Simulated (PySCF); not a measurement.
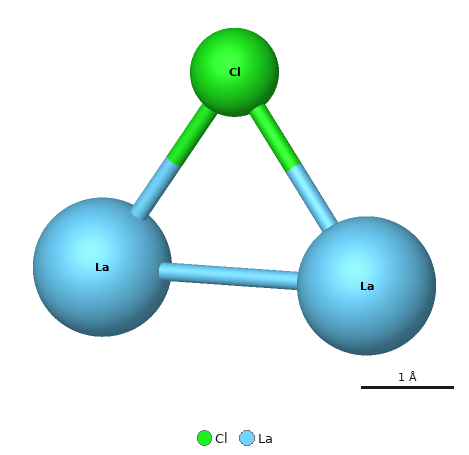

The input geometry (ball-and-stick view, seen at a tilt). Sticks mark near contacts. Bond lengths as drawn: Cl–La 2.78 Å and La–La 3.27 Å.

La₂Cl (charge +1): frequency calculation

- system: La₂Cl, charge +1
- method: RKS-based PBE, Cl def2-SVP, La def2-SVP with ECP46; non-relativistic Hamiltonian with a scalar-relativistic core potential; density fitting (PySCF 2.14.0)

Input
```python
from pyscf import gto, scf, dft
mol = gto.M(atom='''
Cl     0.000000     0.000000    -1.992367
La     1.635464     0.000000     0.251265
La    -1.635464     0.000000     0.251265''',
    basis={'Cl': 'def2-SVP', 'La': 'def2-SVP'},
    ecp={'La': 'def2-SVP'},
    charge=1, spin=0)
mf = dft.RKS(mol, xc='PBE')
mf.grids.atom_grid = (75, 302)
mf.grids.prune = None
aux = {'Cl': 'def2-universal-JKFIT', 'La': 'def2-universal-JKFIT'}
mf = mf.density_fit(auxbasis=aux)
mf.conv_tol = 1e-09
mf.diis_space = 10
mf.max_cycle = 60
mf.verbose = 4
mf.kernel()
```

The script is an equivalent of the set-up of the self-consistent field. The run itself was carried out by a driver, which started from the orbitals of the step before it where there was one and computed the further properties.

Run on 2 threads of Arm Neoverse V2, 24 GiB of memory available, shared host.

Command:
```bash
OMP_NUM_THREADS=2 python axn.py task.json out
```

Log
```
init E= -522.871061352185
  HOMO = -0.25844203541069  LUMO = -0.25406402139398  gap/eV = 0.11913
cycle= 1 E= -522.871061352154  delta_E= 3.09e-11  |g|= 9.62e-06  |ddm|= 3.21e-05
  HOMO = -0.258442004585852  LUMO = -0.254064023140727  gap/eV = 0.11913
Extra cycle  E= -522.87106135165  delta_E= 5.04e-10  |g|= 3.2e-05  |ddm|= 0.000104
converged SCF energy = -522.87106135165
```

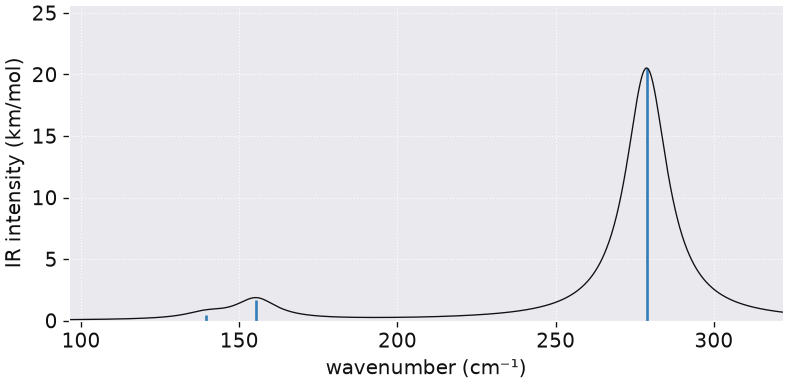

Harmonic infrared spectrum, unscaled: sticks (degenerate modes added up, dark ones marked on the axis) with a Lorentzian envelope of 16 cm⁻¹ full width, scaled to the tallest stick. 3 modes from 139 to 279 cm⁻¹, none imaginary. The strongest line is at 279 cm⁻¹ (21 km/mol). All modes, in cm⁻¹ (km/mol): 139 (0.5), 155 (1.7), 279 (21).

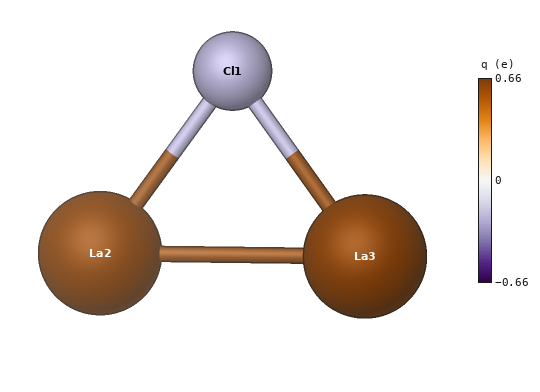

Mulliken charges, as the colour of each atom (ball-and-stick view, seen at a tilt; atoms are numbered from 1 in the order of the input). By element: Cl −0.26 and La +0.63 e.

Results in brief

- outcome: converged
- total energy: −522.871061 hartree
- HOMO: −7.03 eV
- LUMO: −6.91 eV
- zero-point energy: 0.001307 hartree
- wavenumbers, lowest and highest: 139 and 279 cm⁻¹
- wall time: 35 s (CPU time 66 s)
- peak memory: 1 GiB
